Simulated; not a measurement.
## Changed inputs in constrained RPA: IrSe2 (1T sheet)

What does U in IrSe2 (1T sheet) depend on besides the window?

Calculated with an electronic-structure code; constrained RPA on PBE, plane waves, PAW.

## Step 1: Starting point

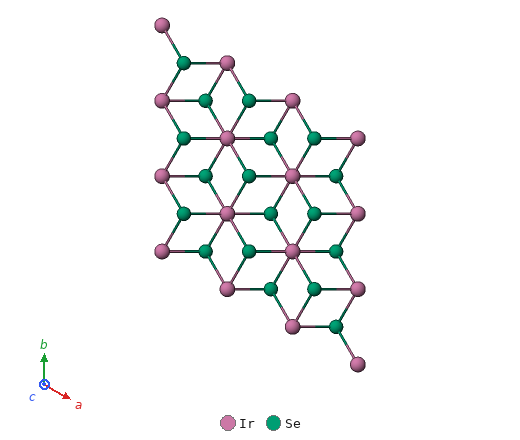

The starting structure, seen from above (iridium pink, selenium teal). 3×3×1 cells are drawn. Some periodic images of atoms are drawn too.

The cell holds 3 atoms: 1 Ir and 2 Se. Its edges and angles: a = 3.696 Å, b = 3.696 Å, c = 29.947 Å, α = 90.0°, β = 90.0°, γ = 120.0°. Vacuum lies along c.

The structure was relaxed with PBE. The structure was generated from a model, not taken from a measurement. The runs that relaxed it are not among those shown. The program's search for lower electronic states was switched off, so nothing shows that the state found is the lowest. Spin-orbit coupling is left out unless a step names it. The default PAW set here is soft_2. Its files were made with PBE. The Coulomb interaction is cut off across the vacuum.

## Step 2: Base: Ir t2g + anion p, bands v9 to v1, 6×6×1 mesh, medium accuracy

Constrained RPA screens the interaction with every transition except those inside the target bands, which a later many-body model would treat itself.

File input.yaml:

```yaml
crystal:
  lattice:
    - [0.0, -2.61333782, 2.61333782]
    - [2.61333782, 0.0, -2.61333782]
    - [17.28985399, 17.28985399, 17.28985399]
  atoms:
    - { symbol: Ir, position: [0.0, 0.0, 0.3184544851] }
    - { symbol: Se, position: [0.3333333333, 0.6666666667, 0.3623016415] }
    - { symbol: Se, position: [0.6666666667, 0.3333333333, 0.2746073286] }
  periodic: [true, true, false]
kpoints:
  mp_grid: { grid: [6, 6, 1] }
hamiltonian:
  xc: pbe
scf:
  occupations: { method: gaussian, width: 0.08 }
  n_extra_bands: 19
  max_iter: 150
  lower_state_search: "off"
output:
  crpa:
    kmesh: [6, 6, 1]
    target_bands: [v9, v1]
    projections:
      - { species: Ir, l: d, shell: 5, orbitals: [dxz, dyz, dxy] }
      - { species: Se, l: p, shell: 4 }
  local_orbitals:
    kmesh: [12, 12, 1]
    orbitals:
      - { species: Ir, l: d, shell: 5, orbitals: [dxz, dyz, dxy] }
      - { species: Se, l: p, shell: 4 }
    window: { bands: [v9, v1] }
    seedname: lo
```

Run with:

```console
$ dft run input.yaml --threads 4 --pin off --max-ram 14745MiB --backend cpu --events-out ev --progress --plain --runs-dir out
```

Numbers of over 12 decimals in the logs are rounded to 6 here.

Output:

```text
scf.n_extra_bands = 19 over 25 filled bands (N_el = 49.0): the run solves 44 bands
Engine: dft, aarch64-unknown-linux-gnu
Pseudopotentials: kind: paw
Pseudopotential: Ir, paw, valence charge 17, recommended cutoff 420 eV (normal), Ir.paw
Pseudopotential: Se, paw, valence charge 16, recommended cutoff 420 eV (normal), Se.paw
Functional definition: PBE
  parameter kappa = 0.804
  parameter beta = 0.066725
  exchange = pbe_x(kappa = kappa, mu = beta*pi^2/3)
  correlation = pbe_c(beta = beta)
Crystal: 3 atoms, lattice volume = 354.245 Å³
Basis set: ecut = 420 eV, 6929 PW (Γ)
Bands: 44, of which v1, the nominal top of the filled ones, is band 25 counted from 1 (24 counted from 0)
Symmetry: 12 space group operations
Space group: P-3m1 (ITA 164), of the structure as read, at distance tolerance 7.1e-5 Å
k-points: 7 of 36
Non-local potential: Ir, projectors of the file, l = 0: 3, l = 1: 2, l = 2: 2, l = 3: 1
Non-local potential: Se, projectors of the file, l = 0: 2, l = 1: 2, l = 2: 3, l = 3: 1
PAW form: soft (Blöchl's): semilocal exchange-correlation on the pseudo side does not see the compensation charge
PAW one-centre angular grid: Ir, 590 points (default); XC on 64 Gauss nodes
PAW one-centre angular grid: Se, 590 points (default); XC on 64 Gauss nodes
Initial density: superposition of atomic densities (neutral atoms: chi_scale 0, normalization atom), corrected by the library's trained network
Initial wavefunctions: pseudopotential atomic-orbital guess
Functional: x = pbe(κ = 0.804, μ = 0.219515), c = pbe(β = 0.066725)
SCF iter   1: F=—  HF=-22874.015254 eV  |F-HF|=—  |Δ(HF+E_count)|=         —  Δρ=2.59e-3  dr2=2.58e-2  ethr=1.77e-3  ⟨swp⟩=11.7  Hψ=2081  notcnv=0  defer=48
preconditioner: auto → LDOS  [insulator: Δε(μ)=0.133 eV  Ē_g=12.881 eV  σ=0.080 eV  W_gap=0.76  n_scr=18 (ndim 8)  ℏωp=9.0 eV  f_vac=0.792  D(μ)=2.92/eV (n_scr^D=10)  ε∞_Penn≈1.5  β→1.0]
SCF iter   2: F=—  HF=-22874.006968 eV  |F-HF|=—  |Δ(HF+E_count)|=   8.29e-3  Δρ=9.04e-4  dr2=5.02e-3  ethr=5.28e-5  ⟨swp⟩=3.1  Hψ=663  notcnv=0  defer=88
SCF iter   3: F=—  HF=-22874.006276 eV  |F-HF|=—  |Δ(HF+E_count)|=   6.92e-4  Δρ=5.04e-4  dr2=1.34e-3  ethr=1.02e-5  ⟨swp⟩=3.0  Hψ=412  notcnv=0  defer=88
SCF iter   4: F=—  HF=-22874.006143 eV  |F-HF|=—  |Δ(HF+E_count)|=   1.33e-4  Δρ=1.89e-4  dr2=2.27e-4  ethr=2.74e-6  ⟨swp⟩=3.0  Hψ=347  notcnv=0  defer=88
SCF iter   5: F=—  HF=-22874.006147 eV  |F-HF|=—  |Δ(HF+E_count)|=   4.55e-6  Δρ=4.53e-5  dr2=5.18e-6  ethr=4.64e-7  ⟨swp⟩=3.0  Hψ=322  notcnv=0  defer=88
SCF iter   6: F=—  HF=-22874.006158 eV  |F-HF|=—  |Δ(HF+E_count)|=   1.12e-5  Δρ=1.24e-5  dr2=1.24e-6  ethr=1.06e-8  ⟨swp⟩=3.6  Hψ=503  notcnv=0  defer=88
[...]
cRPA screening: q 26/36 (q-point 12)
cRPA screening: q 28/36 (q-point 15)
cRPA screening: q 30/36 (q-point 16)
cRPA screening: q 34/36 (q-point 17)
cRPA screening: q 36/36 (q-point 22)
SCF converged after 7 iterations
Free energy (F): -22874.006159 eV
Harris-Foulkes:  -22874.006159 eV  (|F-HF|=3.52e-8)
Internal energy: -22873.991885 eV  (E = F + TS)
E sigma→0 (E₀):  -22873.999022 eV
Entropy (-TS):   -0.014274 eV (-4.758 meV/atom)
Fermi energy:    -5.418778 eV
--- Per-component energies (eV) ---
  E_band       = -1791.251952
  E_kinetic    = 858.810138
  E_local      = -119199.230988  (includes V_loc(G=0)·N_el)
  E_nonlocal   = -1115.554404
  E_hartree    = 58978.486833
  E_xc         = -474.890861
  E_vxc        = -494.426062  (∫ρ·V_xc dr)
  E_paw        = -13048.195699  (= ΣΔE_a)
  E_vpaw       = 202.211728  (= ΣTr[D̂ρ^β])
  E_aug_tail   = -0.001092  (compensation charges beyond the density's cutoff)
  E_ewald      = 51126.584190
  E_smearing   = -0.014274  (= −TS)
  E_closure    = -0.000000  (closes the sum)
  Σ components = -22874.006159   (vs F -22874.006159, Δ=0.00e0)
--- Band table (eV; the first three rows and the last of 7) ---
  k-point 0: bands = [... 21 lower, -6.2903, -5.9799, -5.6020, -5.6020, -1.9005, -1.9005, -0.9864, -0.4184, ... 15 higher]
  k-point 1: bands = [... 21 lower, -6.8071, -5.8552, -5.3803, -5.1459, -3.2486, -2.2699, -0.2609, 0.0037, ... 15 higher]
  k-point 2: bands = [... 21 lower, -7.1154, -6.4781, -5.8352, -5.5442, -3.0346, -2.3112, -0.3109, 1.0356, ... 15 higher]
  k-point 6: bands = [... 21 lower, -7.8783, -7.0004, -5.6434, -5.6434, -3.0608, -3.0608, 0.9287, 2.6572, ... 15 higher]
  the weakly bound empty levels are not read free of the cell's end (no_gap_told)
--- cRPA (band scheme, projected local orbitals): target bands 17..25 (1-based), 9 Wannier function(s), 6×6×1 mesh, 50 bands' worth read of 55 solved, ecut_chi 136.0 eV, v(q+G=0) probe_charge, pair densities all_electron ---
  χ-basis size per q: N_G = 1230..1317
  window electrons = 17.0000, filled by tetrahedron_uncorrected; constrained ε̄⁻¹(q = 0, 0) head = 0.569388; min gauge Gram eig = 0.3094
  Kanamori averages over each shell's own Wannier functions (sites counted from 0, functions from 1):
  Each shell's averages of U are screened by what lies outside the whole window alone: parameters of one model of all the shells.
    Site 0, 5D, 3 of 5 d orbitals (Wannier functions 1, 2, 3; wannier90's mr 2, 3, 5):
      screened: U = 3.5291 eV, U' = 2.6825 eV, J = 0.4055 eV
      screened, to within: U = 6.6e-3 eV, U' = 6.6e-3 eV, J = 7.5e-4 eV
      bare: V = 14.2053 eV, V' = 13.0093 eV, J = 0.5842 eV
    Site 1, 4P, 3 of 3 p orbitals (Wannier functions 4, 5, 6; wannier90's mr 1, 2, 3):
      screened: U = 3.2751 eV, U' = 2.3823 eV, J = 0.2782 eV
      screened, to within: U = 7.2e-3 eV, U' = 7.2e-3 eV, J = 1.2e-3 eV
      bare: V = 10.4710 eV, V' = 8.6562 eV, J = 0.4780 eV
    Site 2, 4P, 3 of 3 p orbitals (Wannier functions 7, 8, 9; wannier90's mr 1, 2, 3):
      screened: U = 3.2751 eV, U' = 2.3823 eV, J = 0.2782 eV
      screened, to within: U = 7.2e-3 eV, U' = 7.2e-3 eV, J = 1.2e-3 eV
      bare: V = 10.4710 eV, V' = 8.6562 eV, J = 0.4780 eV
  Hermiticity witness max|P − P†| over intra, direct and exchange elements: 1.24e-14 eV (screened), 6.90e-17 eV (bare)
  Reality witness max|Im| over intra, direct and exchange elements: 1.98e-12 eV (screened), 4.43e-12 eV (bare)
```

It took 12 min on 4 threads of Arm Neoverse V1, shared host; peak memory 2.2 GiB; 46 min of CPU time.

This step gave:

- U: 3.529 eV
- U prime (inter-orbital): 2.682 eV
- J: 0.4055 eV
- bare V: 14.21 eV
- bare J: 0.5842 eV
- stated bound on U: 0.006532 eV
- U over bare V: 0.2484
- electrons in the window: 17.00
- head of the constrained inverse dielectric matrix: 0.5694
- least eigenvalue of the projection's overlap: 0.3094
- target functions: 9
- bands in the sums: 50
- r.m.s. miss of the model bands: 0.001025 eV
- width of the target bands: 6.413 eV
- weight of the projected orbitals in the window: 0.9443

On the Ir t2g shell, screening brings the on-site interaction from 14.2 eV down to U = 3.53 eV.

## Step 3: Changed: 3×3×1 mesh

Edit input.yaml of step 2 so:

```diff
@@ -21,3 +21,3 @@
   crpa:
-    kmesh: [6, 6, 1]
+    kmesh: [3, 3, 1]
     target_bands: [v9, v1]
@@ -26,8 +26 @@
       - { species: Se, l: p, shell: 4 }
-  local_orbitals:
-    kmesh: [12, 12, 1]
-    orbitals:
-      - { species: Ir, l: d, shell: 5, orbitals: [dxz, dyz, dxy] }
-      - { species: Se, l: p, shell: 4 }
-    window: { bands: [v9, v1] }
-    seedname: lo
```

Output:

```text
[...]
Crystal: 3 atoms, lattice volume = 354.245 Å³
Basis set: ecut = 420 eV, 6929 PW (Γ)
Bands: 44, of which v1, the nominal top of the filled ones, is band 25 counted from 1 (24 counted from 0)
Symmetry: 12 space group operations
[...]
k-points: 7 of 36
[...]
SCF iter   1: F=—  HF=-22874.015254 eV  |F-HF|=—  |Δ(HF+E_count)|=         —  Δρ=2.59e-3  dr2=2.58e-2  ethr=1.77e-3  ⟨swp⟩=11.7  Hψ=2081  notcnv=0  defer=48
[...]
SCF iter   7: F=-22874.006159 eV  HF=-22874.006159 eV  |F-HF|=3.52e-8  |Δ(HF+E_count)|=   1.09e-6  Δρ=1.85e-6  dr2=2.48e-8  ethr=2.04e-10  ⟨swp⟩=20.1  Hψ=2463  notcnv=0
SCF 1 converged in 7 iterations: F = -22874.006159 eV  dr2 = 2.48e-8
[...]
NSCF: frozen V_eff on 3 k-points
[...]
cRPA screening: q 1/9
cRPA screening: q 2/9
cRPA screening: q 6/9 (q-point 5)
cRPA screening: q 8/9 (q-point 6)
SCF converged after 7 iterations
[...]
k-point 6: bands = [... 21 lower, -7.8783, -7.0004, -5.6434, -5.6434, -3.0608, -3.0608, 0.9287, 2.6572, ... 15 higher]
  the weakly bound empty levels are not read free of the cell's end (no_gap_told)
[...]
χ-basis size per q: N_G = 1230..1317
[...]
Site 0, 5D, 3 of 5 d orbitals (Wannier functions 1, 2, 3; wannier90's mr 2, 3, 5):
      screened: U = 3.6614 eV, U' = 2.8103 eV, J = 0.4077 eV
      screened, to within: U = 8.0e-3 eV, U' = 8.0e-3 eV, J = 8.5e-4 eV
      bare: V = 14.2749 eV, V' = 13.0773 eV, J = 0.5847 eV
    Site 1, 4P, 3 of 3 p orbitals (Wannier functions 4, 5, 6; wannier90's mr 1, 2, 3):
      screened: U = 3.3547 eV, U' = 2.4707 eV, J = 0.2740 eV
      screened, to within: U = 8.3e-3 eV, U' = 8.3e-3 eV, J = 1.3e-3 eV
      bare: V = 10.5436 eV, V' = 8.7533 eV, J = 0.4700 eV
    Site 2, 4P, 3 of 3 p orbitals (Wannier functions 7, 8, 9; wannier90's mr 1, 2, 3):
      screened: U = 3.3547 eV, U' = 2.4707 eV, J = 0.2740 eV
      screened, to within: U = 8.3e-3 eV, U' = 8.3e-3 eV, J = 1.3e-3 eV
      bare: V = 10.5436 eV, V' = 8.7533 eV, J = 0.4700 eV
[...]
[key lines of the parts left out:]
Free energy (F): -22874.006159 eV
Fermi energy:    -5.418778 eV
```

Elapsed: 99 s, on 4 threads; peak memory 2 GiB.

Numbers from this step:

| Item | Value |
| --- | --- |
| U | 3.661 eV |
| U prime (inter-orbital) | 2.810 eV |
| J | 0.4077 eV |
| bare V | 14.27 eV |
| bare J | 0.5847 eV |
| stated bound on U | 0.007927 eV |
| U over bare V | 0.2565 |
| electrons in the window | 17 |
| head of the constrained inverse dielectric matrix | 0.5723 |
| least eigenvalue of the projection's overlap | 0.3094 |
| target functions | 9 |
| bands in the sums | 50 |
| width of the target bands | 6.413 eV |
| weight of the projected orbitals in the window | 0.9443 |

On the Ir t2g shell, screening brings the on-site interaction from 14.3 eV down to U = 3.66 eV.

## Step 4: Changed: sums over states on smooth products

Edit input.yaml of step 3 so:

```diff
@@ -21,3 +21,3 @@
   crpa:
-    kmesh: [3, 3, 1]
+    kmesh: [6, 6, 1]
     target_bands: [v9, v1]
@@ -26 +26,5 @@
       - { species: Se, l: p, shell: 4 }
+    accuracy: sum_over_states
+    pair_densities: pseudo
+    n_empty_bands: 50
+    ecut_chi: 136
```

Output:

```text
[...]
Crystal: 3 atoms, lattice volume = 354.245 Å³
Basis set: ecut = 420 eV, 6929 PW (Γ)
Bands: 44, of which v1, the nominal top of the filled ones, is band 25 counted from 1 (24 counted from 0)
Symmetry: 12 space group operations
[...]
k-points: 7 of 36
[...]
screened: U = 3.7245 eV, U' = 2.6922 eV, J = 0.4853 eV
      bare: V = 14.2053 eV, V' = 13.0093 eV, J = 0.5842 eV
    Site 1, 4P, 3 of 3 p orbitals (Wannier functions 4, 5, 6; wannier90's mr 1, 2, 3):
      screened: U = 3.5112 eV, U' = 2.4275 eV, J = 0.3327 eV
      bare: V = 10.4710 eV, V' = 8.6562 eV, J = 0.4780 eV
    Site 2, 4P, 3 of 3 p orbitals (Wannier functions 7, 8, 9; wannier90's mr 1, 2, 3):
      screened: U = 3.5112 eV, U' = 2.4275 eV, J = 0.3327 eV
      bare: V = 10.4710 eV, V' = 8.6562 eV, J = 0.4780 eV
[...]
[key lines of the parts left out:]
SCF converged after 7 iterations
Free energy (F): -22874.006159 eV
Fermi energy:    -5.418778 eV
```

Wall time 50 s (4 threads); peak memory 1 GiB.

This variant gives U = 3.72 eV against 3.53 eV. It is a finite sum over empty states with no bound on its error and stays out of the table below.

## Step 5: Changed: sums over states

Edit input.yaml of step 4 so:

```diff
@@ -27,4 +27,3 @@
     accuracy: sum_over_states
-    pair_densities: pseudo
     n_empty_bands: 50
-    ecut_chi: 136
+    ecut_chi: 70
```

Output:

```text
[...]
Crystal: 3 atoms, lattice volume = 354.245 Å³
Basis set: ecut = 420 eV, 6929 PW (Γ)
Bands: 44, of which v1, the nominal top of the filled ones, is band 25 counted from 1 (24 counted from 0)
Symmetry: 12 space group operations
[...]
k-points: 7 of 36
[...]
screened: U = 3.5726 eV, U' = 2.6339 eV, J = 0.4455 eV
      bare: V = 14.2053 eV, V' = 13.0093 eV, J = 0.5842 eV
    Site 1, 4P, 3 of 3 p orbitals (Wannier functions 4, 5, 6; wannier90's mr 1, 2, 3):
      screened: U = 3.4703 eV, U' = 2.4069 eV, J = 0.3259 eV
      bare: V = 10.4710 eV, V' = 8.6562 eV, J = 0.4780 eV
    Site 2, 4P, 3 of 3 p orbitals (Wannier functions 7, 8, 9; wannier90's mr 1, 2, 3):
      screened: U = 3.4703 eV, U' = 2.4069 eV, J = 0.3259 eV
      bare: V = 10.4710 eV, V' = 8.6562 eV, J = 0.4780 eV
[...]
[key lines of the parts left out:]
SCF converged after 7 iterations
Free energy (F): -22874.006159 eV
Fermi energy:    -5.418778 eV
```

The job ended after 54 s (4 threads; peak memory 1.1 GiB; 3.5 min of CPU time).

This variant gives U = 3.57 eV against 3.53 eV. It is a finite sum over empty states with no bound on its error and stays out of the table below.

(Continued in part 2 of 2.)

[Paths, hosts, dates, memory and timing lines, banners, echoed tables and standing remarks are left out of the program output.]

[Logs are printed without paths, hosts, clocks, repeated set-up lines and the standing remarks that a program may print on its own settings, such as how far it seeks lower states.]

[Runs of the session that timed out or met a known fault of the program may be left out.]

[Hosts, paths, dates, database ids (printed as entryN), source tags and the programs' standing remarks are cut or masked in the printed files.]
